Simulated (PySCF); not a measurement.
# C4H6F2 (SMILES FC1(F)CCC1): levels of theory compared

Wanted: a comparison of 5 runs (HF/STO-3G, B3LYP/6-31G*, B3LYP/pcseg-1, PBE0/6-311+G**) of C4H6F2. Input form: a Python script.

The results are computed with PySCF 2.14.0.

## Step 1: The molecule

The species is C4H6F2 (12 atoms), meant as a singlet with charge 0. As SMILES, `FC1(F)CCC1`. Geometry: relaxed at PBE0-D4/def2-TZVP.

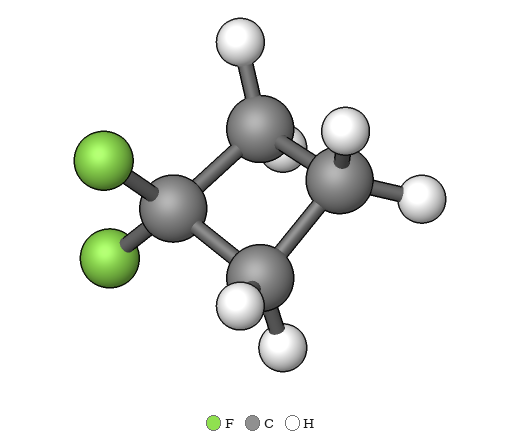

The structure, seen from a chosen angle (fluorine green, carbon grey, hydrogen white).

## Step 2: Energy and gradient at HF/STO-3G (run 1)

Contents of run.py:

```python
# FC1(F)CCC1
import pyscf.grad
from pyscf import gto

mol = gto.M(
    atom='''
F     -0.961682    -3.890757     1.185992
C      0.239995    -1.643495     0.998720
F      2.241404    -1.751020     2.608578
C      1.009870    -0.774032    -1.636314
C      0.077101     1.895395    -0.894596
C     -1.338682     0.733592     1.383846
H      2.994460    -1.022342    -2.121596
H     -0.181414    -1.659180    -3.065514
H     -1.074876     2.883155    -2.283545
H      1.621763     3.122961    -0.306136
H     -1.159914     1.644629     3.220849
H     -3.322516     0.357158     0.973965
''',
    spin=0,
    charge=0,
    unit='bohr',
    basis='sto-3g',
    verbose=4,
    max_memory=1860,
)

mf = mol.RHF()
mf.conv_tol = 1e-10
mf.kernel()
if not mf.converged:
    mf = mf.newton().run(mf.mo_coeff, mf.mo_occ)

e_tot = mf.e_tot
print(f'total energy: {e_tot:.8f} hartree')
grad = mf.Gradients().kernel()
mf.analyze()
```

On the command line:

```
$ OMP_NUM_THREADS=1 python run.py
```

Standard output:

```text
PySCF version 2.14.0

[... 79 lines left out ...]
Nuclear Repulsion Energy =             257.583507378637080
[... 9 lines left out ...]
MO #4   energy= -11.0562923444784  occ= 2
[... 7 lines left out ...]
MO #12  energy= -0.716068787044709 occ= 2
[... 7 lines left out ...]
MO #20  energy= -0.457130663152164 occ= 2
[... 7 lines left out ...]
MO #28  energy= 0.62994560907954   occ= 0
[... 7 lines left out ...]
MO #36  energy= 0.892804377877833  occ= 0
[... 51 lines left out ...]
Dipole moment(X, Y, Z, Debye): -0.40249,  1.21810, -0.92080
```

It took 3.9 s on 1 thread of Intel Xeon at 2.70GHz, shared host; peak memory 0.12 GiB.

## Step 3: Energy and gradient at B3LYP/6-31G(d) (spherical functions) (run 2)

Contents of input.xyz:

```xyz
12

F     -0.508900    -2.058900     0.627600
C      0.127000    -0.869700     0.528500
F      1.186100    -0.926600     1.380400
C      0.534400    -0.409600    -0.865900
C      0.040800     1.003000    -0.473400
C     -0.708400     0.388200     0.732300
H      1.584600    -0.541000    -1.122700
H     -0.096000    -0.878000    -1.622200
H     -0.568800     1.525700    -1.208400
H      0.858200     1.652600    -0.162000
H     -0.613800     0.870300     1.704400
H     -1.758200     0.189000     0.515400
```

Contents of job.py:

```python
from pyscf import gto, dft

molecule = gto.M(
    atom='input.xyz',
    max_memory=1860,
    basis='6-31g*',
    verbose=3,
)

mf = dft.RKS(molecule)
mf.xc = 'b3lyp'
mf.grids.level = 5
mf.conv_tol = 1e-10
mf.kernel()
if not mf.converged:
    mf = mf.newton().run(mf.mo_coeff, mf.mo_occ)

e_tot = mf.e_tot
print('E(%s) = %.9f' % ('B3LYP', e_tot))
grad = mf.nuc_grad_method().kernel()
mf.analyze()
```

On the command line:

```
$ OMP_NUM_THREADS=1 python job.py
```

Standard output:

```text
converged SCF energy = -355.689359117652
[... 25 lines left out ...]
MO #16  energy= -0.467667787159678 occ= 2
[... 15 lines left out ...]
MO #32  energy= 0.197505971322377  occ= 0
[... 15 lines left out ...]
MO #48  energy= 0.80147934599217   occ= 0
[... 15 lines left out ...]
MO #64  energy= 1.41032373100585   occ= 0
[... 15 lines left out ...]
MO #80  energy= 2.07558792769627   occ= 0
[... 15 lines left out ...]
MO #96  energy= 3.12778055846646   occ= 0
[... 13 lines left out ...]
Dipole moment(X, Y, Z, Debye): -0.51316,  1.63186, -1.21342
```

Run time: 55 s. Hardware: 1 thread of Intel Xeon at 2.70GHz, shared host; peak memory 0.98 GiB.

Runs 3 to 4 aren't shown in full; the table further down has their settings and results.

## Step 4: Energy and gradient at PBE0/6-311+G(d,p) (run 5)

Contents of input.py:

```python
import pyscf.grad
from pyscf import gto, dft

molecule = gto.Mole()
molecule.atom = '''
F     -0.961682    -3.890757     1.185992
C      0.239995    -1.643495     0.998720
F      2.241404    -1.751020     2.608578
C      1.009870    -0.774032    -1.636314
C      0.077101     1.895395    -0.894596
C     -1.338682     0.733592     1.383846
H      2.994460    -1.022342    -2.121596
H     -0.181414    -1.659180    -3.065514
H     -1.074876     2.883155    -2.283545
H      1.621763     3.122961    -0.306136
H     -1.159914     1.644629     3.220849
H     -3.322516     0.357158     0.973965
'''
molecule.max_memory = 1860
molecule.unit = 'bohr'
molecule.basis = '6-311+g**'
molecule.verbose = 4
molecule.build()

mf = dft.RKS(molecule, xc='pbe0')
mf.grids.level = 5
mf.conv_tol = 1e-10
mf.kernel()
if not mf.converged:
    mf = mf.newton().run(mf.mo_coeff, mf.mo_occ)

e_tot = mf.e_tot
print('E(%s) = %.9f' % ('PBE0', e_tot))
grad = mf.Gradients().kernel()
dip = mf.dip_moment()
pop, q = mf.mulliken_pop()
```

On the command line:

```
$ OMP_NUM_THREADS=1 python input.py
```

Standard output:

```text
PySCF version 2.14.0

[... 79 lines left out ...]
converged SCF energy = -355.431911636669
[... 13 lines left out ...]
Dipole moment(X, Y, Z, Debye): -0.64764,  2.04426, -1.52387
[... 181 lines left out ...]
charge of   11H =      0.20007
```

Wall time 2.9 min (1 thread of Intel Xeon at 2.70GHz, shared host); peak memory 2.2 GiB.

## Step 5: The series

| run | level | integration grid | Cartesian functions | energy (Eh) | dipole moment (D) | HOMO energy (eV) | LUMO energy (eV) | wall time |
| --- | --- | --- | --- | --- | --- | --- | --- | --- |
| 1 | HF/STO-3G | – | no | -349.191801 | 1.58 | -9.99 | 13.65 | 3.9 s |
| 2 | B3LYP/6-31G* (spherical functions) | 5 | no | -355.689359 | 2.10 | -8.24 | 2.10 | 55 s |
| 3 | B3LYP/6-31G* (Cartesian functions) | 5 | yes | -355.693618 | 2.10 | -8.25 | 2.10 | 61 s |
| 4 | B3LYP/pcseg-1 | 5 | no | -355.634373 | 2.34 | -8.70 | 1.06 | 77 s |
| 5 | PBE0/6-311+G** | 5 | no | -355.431912 | 2.63 | -8.98 | 0.42 | 2.9 min |

## Step 6: What came out

| quantity | value |
| --- | --- |
| run 5: total energy | -355.43191 Eh |
| run 5: dipole moment | 2.63 D |
| run 5: HOMO energy | -8.98 eV |
| run 5: LUMO energy | 0.42 eV |
| run 5: HOMO–LUMO gap | 9.40 eV |
| run 5: largest force on an atom | 0.201 eV/Å |

In words: The dipole moment (its size) runs from 1.58 D (HF/STO-3G) to 2.63 D (PBE0/6-311+G**). The two ends differ in method and basis. The HOMO–LUMO gap runs from 9.40 eV (PBE0/6-311+G**) to 23.64 eV (HF/STO-3G). Totals of different functionals can't be ranked against each other. In run 1 the basis is minimal, so the values are rough. All runs together took 6.2 min, the longest 2.9 min.
